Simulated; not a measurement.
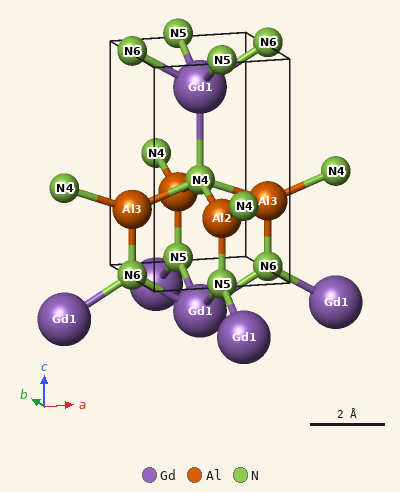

Fig. 1: The structure as given in the input (ball-and-stick view of the cell of the calculation, seen slightly off an axis; bonded neighbours outside the cell are drawn too; atoms are numbered from 1 in the order of the input). An atom can appear more than once, as a periodic image. Near neighbours in the periodic cell (some may lie outside the picture): Gd has 5 N at 2.24 to 2.57 Å; Al has 3 N at 1.82 to 2.06 Å; N has 4 Al at 2.06 Å and 1 Gd at 2.57 Å; N has 1 Al at 1.82 Å and 2 Gd at 2.24 Å.

# Single-point calculation of GdAl2N3

System: GdAl2N3 (P4mm, 6 atoms in the cell).
Method: DFT, PBE, plane waves, PAW.

The structure was made by a generator, so it may or may not be a known phase.

### Input
```yaml
crystal:
  lattice:
    - [3.878211784, 0.0, 0.0]
    - [0.0, 3.878211784, 0.0]
    - [0.0, 0.0, 6.2118597843]
  atoms:
    - { symbol: Xx, position: [0.5, 0.5, 0.8359759834], spin: 7.38 }
    - { symbol: Al, position: [0.5, 0.0, 0.3077174631] }
    - { symbol: Al, position: [0.0, 0.5, 0.3077174631] }
    - { symbol: "N", position: [0.5, 0.5, 0.4217535901] }
    - { symbol: "N", position: [0.5, 0.0, 0.0153407051], spin: -0.2 }
    - { symbol: "N", position: [0.0, 0.5, 0.0153407051], spin: -0.2 }
basis:
  ecutwfc: 420
kpoints:
  mp_grid: { grid: [10, 10, 6] }
hamiltonian:
  xc: pbe
scf:
  occupations: { method: gaussian, width: 0.1 }
  max_iter: 60
output:
  forces: true
  eigenvalues: true
  stress: true
magnetization:
  spin_polarized: true
```

Run as:
```bash
dft run input.yaml --threads 1 --pin off --max-ram 2560MiB --backend cpu --events-out ev --progress --plain --runs-dir out
```

### Log
```
Error: YAML parse error: error: line 7 column 17: `Xx` is not an element symbol (H … Og, case-exact)
 --> <input>:7:17
  |
5 |     - [0.0, 0.0, 6.2118597843]
6 |   atoms:
7 |     - { symbol: Xx, position: [0.5, 0.5, 0.8359759834], spin: 7.38 }
  |                 ^ `Xx` is not an element symbol (H … Og, case-exact)
8 |     - { symbol: Al, position: [0.5, 0.0, 0.3077174631] }
9 |     - { symbol: Al, position: [0.0, 0.5, 0.3077174631] }
  |
```

### Outcome

```tsv
quantity	value
outcome	refused by the program
space group (tolerance 0.01 Å)	P4mm (99)
hardware	1 thread of Arm Neoverse V1, 24 GiB of memory available, shared host
```

### What went wrong

This input holds a deliberate fault: an unknown element (`crystal.atoms[0].symbol`). The program refused the input: “YAML parse error: error: line 7 column 17: `Xx` is not an element symbol (H … Og, case-exact) --> <input>:7:17 | 5 | - [0.0, 0.0, 6.2118597843] 6 | atoms: 7 | - { symbol: Xx, position: [0.5, 0.5, 0.8359759834], spin: 7.38 } | ^ `Xx` is not an element symbol (H … Og, case-exact) 8 | - { symbol: Al, position: [0.5, 0.0, …”

Cost: the run behind this (6 atoms in its input) lasted 0.02 s of wall time on one thread of Arm Neoverse V1. The machine was shared, and the program was a development build.
